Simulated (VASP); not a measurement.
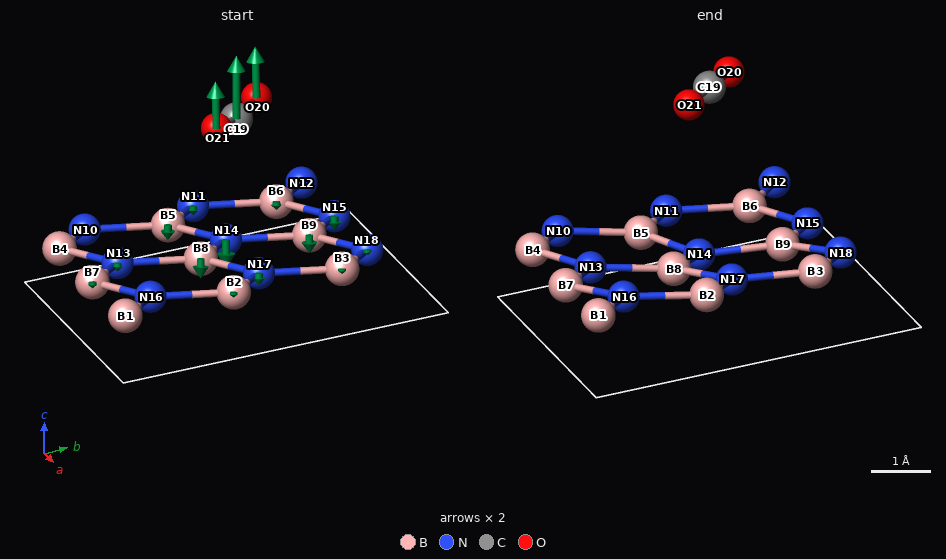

The structure of a slab of composition B$_{9}$CN$_{9}$O$_{2}$ before (left) and after (right) a relaxation, at one scale. The green arrows give the displacements, magnified 2 times.

A ball-and-stick model of the cell of the calculation, outlined in the plane, without the vacuum (origin shifted), seen slightly off an axis.

The run lets the atoms move in a fixed cell.

Level of theory: Kohn-Sham DFT of a periodic cell, PBEsol, VASP PAW PBE potentials, recommended in VASP.

Input file:
```
SYSTEM = B9CN9O2
ALGO     = Fast           ! electronic algorithm
EDIFF    = 1E-6           ! SCF threshold, eV
EDIFFG   = -0.03          ! ionic threshold
ENCUT    = 520            ! plane-wave cutoff, eV
GGA      = PS             ! functional
IBRION   = 2              ! ionic algorithm
ISIF     = 2              ! what is computed and relaxed
ISMEAR   = -1             ! smearing method
LASPH    = .True.         ! aspherical terms in the spheres
LCHARG   = .False.        ! write CHGCAR
LREAL    = Auto         
LWAVE    = .False.        ! write WAVECAR
NELM     = 100            ! most SCF steps
NSW      = 80             ! ionic steps
PREC     = Accurate       ! precision mode
SIGMA    = 0.02           ! smearing width, eV
```

Command:
```bash
cat potpaw_PBE.64/B/POTCAR potpaw_PBE.64/N/POTCAR potpaw_PBE.64/C/POTCAR potpaw_PBE.64/O/POTCAR > POTCAR
mpirun -np 1 vasp_std > vasp.out
```

> What changed between the two?

The run was cut off at its time limit before the relaxation converged, so the last structure is only a point on the way. Over 20 geometry steps the energy falls by 0.993 eV per cell of the calculation. Largest force component: 1.5 eV/Å at the start, 0.56 eV/Å at the end. C19 moves most relative to the layer's centre: 0.55 Å along the normal (+c). Largest moves by element: C 0.55 Å, O 0.45 Å, N 0.26 Å, B 0.17 Å. The lattice vectors keep their values. Some distances before and after: B5–N14 1.449 → 1.462 Å, C19–O20 1.174 → 1.170 Å, B7–N13 1.449 → 1.445 Å. Bond angles that change, for instance: O20–C19–O21 170.2° → 177.7°.

Timing: the PBEsol relaxation behind this (21 atoms in its input) was stopped at its time limit after 74 min of wall time on one MPI rank of Intel Xeon Platinum 8259CL (Skylake/Cascade Lake). The host was shared, so the time is rough.
